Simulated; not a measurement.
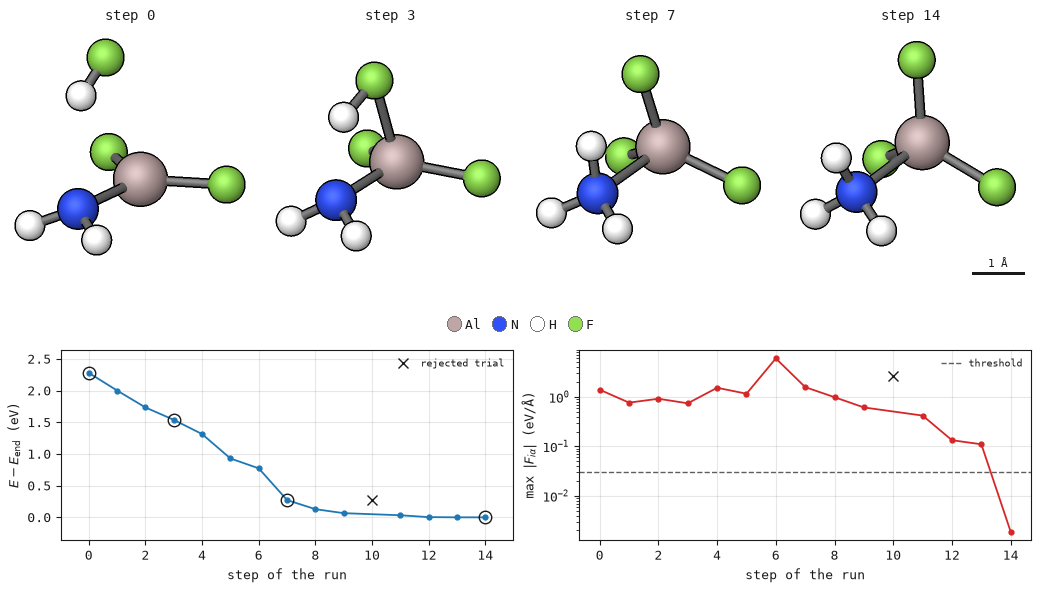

Frames of a relaxation of AlNH3F3, marked on the history of the run. Style: ball-and-stick. Shown from a free direction.

The run was meant to prepare an end point of a later path (reaction) calculation, from a guessed geometry; whether the relaxed structure still is that end point isn't judged here.

Level of theory: RKS PBE-D4/cc-pVDZ. Set-up: no spin polarisation; force threshold 0.03 eV/Å; at most 50 steps.

### Describe the path.

An H atom moves most after the best rigid fit: 1.32 Å. Largest moves by element: H 1.32 Å, F 0.95 Å, Al 0.73 Å, N 0.35 Å. Some distances before and after: F–H 0.938 → 2.797 Å, H–N 2.246 → 1.031 Å, Al–F 2.875 → 1.708 Å, Al–N 1.878 → 2.038 Å. New bonds form, among them: Al–F (2.87 → 1.71 Å), H–N (2.25 → 1.03 Å). Bonds break, among them: F–H (0.94 → 2.80 Å). Among the angles between lasting bonds that change: N–Al–F 118.9° → 100.0°, Al–N–H 118.2° → 111.4°, F–Al–F 122.3° → 117.1°. After 13 accepted moves (14 points after the start) the energy has fallen by 2.280 eV. The largest force component goes from 1.4 to 0.0019 eV/Å. The line search rejected the trial step at point 10 of the run, counted from 0. From step 0 to 3: an F atom moves most (0.58 Å), energy −0.741 eV. From step 3 to 7: an H atom moves most (0.64 Å), energy −1.266 eV. From step 7 to 14: an F atom moves most (0.51 Å), energy −0.273 eV.

| step | E − E(0), eV | largest force component, eV/Å | note |
| --- | --- | --- | --- |
| 0 | 0.0000 | 1.4019 |  |
| 1 | -0.2787 | 0.7678 |  |
| 2 | -0.5458 | 0.9207 |  |
| 3 | -0.7414 | 0.7445 |  |
| 4 | -0.9662 | 1.5350 |  |
| 5 | -1.3509 | 1.1641 |  |
| 6 | -1.5068 | 6.0212 |  |
| 7 | -2.0076 | 1.5821 |  |
| 8 | -2.1512 | 0.9891 |  |
| 9 | -2.2142 | 0.6140 |  |
| 10 | -2.0006 | 2.6194 | rejected |
| 11 | -2.2473 | 0.4206 |  |
| 12 | -2.2765 | 0.1335 |  |
| 13 | -2.2798 | 0.1106 |  |
| 14 | -2.2802 | 0.0019 |  |

Limits of the set-up: the start holds two separate molecules, 2.2 Å apart at their closest, whose relative position is a soft coordinate.

The PBE-D4/cc-pVDZ relaxation behind this (8 atoms in its input) needed 26 s on 2 threads of Arm Neoverse V1, with a peak memory of 0.13 GiB. Launch command: `dft run input.yaml --threads 2 --pin off --max-ram 3072MiB --backend cpu --events-out ev --progress --plain --runs-dir out`. The host was shared with other jobs. The program was a development build.
